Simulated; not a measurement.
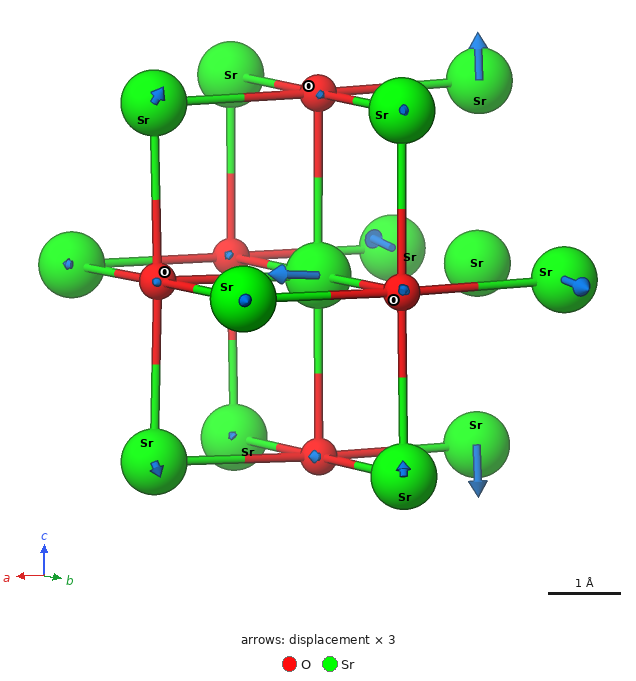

This is a relaxation of a defect cell of composition O$_{31}$Sr$_{33}$ (cell charge +1). The starting structure is drawn; blue arrows show the displacements, magnified 3 times.

Style: ball-and-stick. Shown: the atoms within 4.2 Å of the atom that moves most (axes of the cell of the calculation (origin shifted)), from a free direction.

The calculation used DFT, PBEsol, PAW, plane waves. Settings: plane-wave cutoff 420 eV; k-point mesh 1 × 1 × 1; mesh shifted by (0.25, 0.25, 0.25); collinear spin; atoms relaxed in a fixed cell; force threshold 0.03 eV/Å; at most 80 steps.

What happened in the run?

Answer. The largest move is that of a Sr atom, 0.28 Å roughly along +a. Largest moves by element: Sr 0.28 Å, O 0.07 Å. The cell doesn't change. Near-neighbour distances that change, for instance: Sr–Sr 3.563 → 3.960 Å, Sr–Sr 3.592 → 3.987 Å, Sr–Sr 2.527 → 2.818 Å, Sr–Sr 2.544 → 2.809 Å. Bond angles that change, for instance: O–Sr–O 179.1° → 168.3°, O–Sr–O 177.9° → 168.9°, O–Sr–O 88.6° → 95.8°. After 4 geometry steps the energy has fallen by 2.955 eV per cell of the calculation. The largest force component goes from 4.1 to 0.017 eV/Å.

Limits of the set-up: the cell is charged, on a uniform background, and energies carry no finite-size correction.

Time and hardware: the PBEsol relaxation behind this (64 atoms in its input) took 15 s of wall time on one NVIDIA GB300 GPU, with 8 threads of Arm Neoverse V2. Launch command: `dft run in.yaml --threads 8 --pin off --max-ram 118750MiB --runs-dir r --events-out ev --progress --plain --backend cuda --devices 0,`. The host was shared, and the program was a development build.
